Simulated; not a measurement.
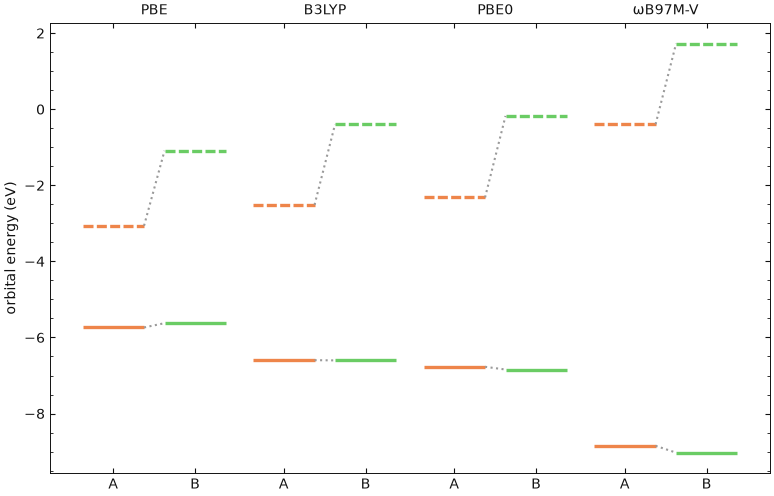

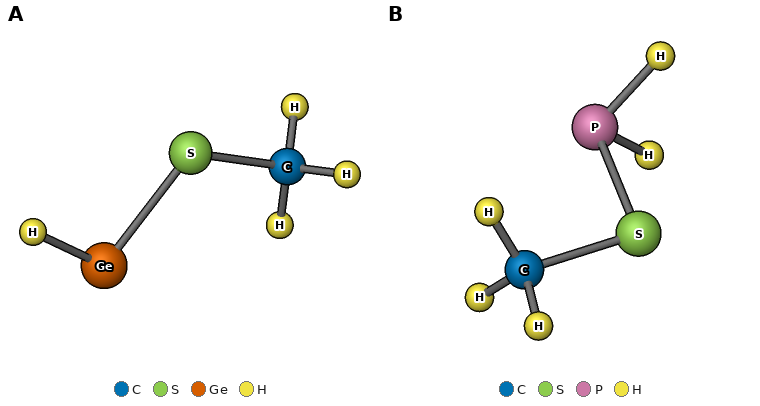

One change: A, CH₄GeS (SMILES C[S][GeH]), becomes B, CH₅PS (SMILES CSP). GeH on S is replaced by PH₂. HOMO (solid) and LUMO (dashed) computed in def2-TZVPP at PBE0-D4/def2-TZVP geometries, both minima by their frequencies, gas phase. Empty levels above zero depend strongly on the basis.

### What does the change do to HOMO and LUMO?

PBE: the HOMO rises by 0.11 eV, the LUMO rises by 1.97 eV, and the separation goes from 2.67 to 4.53 eV. B3LYP: the HOMO hardly moves, the LUMO rises by 2.11 eV, and the separation goes from 4.08 to 6.20 eV. PBE0: the HOMO falls by 0.07 eV, the LUMO rises by 2.14 eV, and the separation goes from 4.45 to 6.66 eV. ωB97M-V: the HOMO falls by 0.18 eV, the LUMO rises by 2.12 eV, and the separation goes from 8.45 to 10.75 eV.

### Do the functionals agree on the effect?

Not on every direction; the HOMO shift lies between −0.18 and 0.11 eV and the LUMO shift between 1.97 and 2.14 eV, while the separations themselves differ by up to 6.2 eV between functionals.
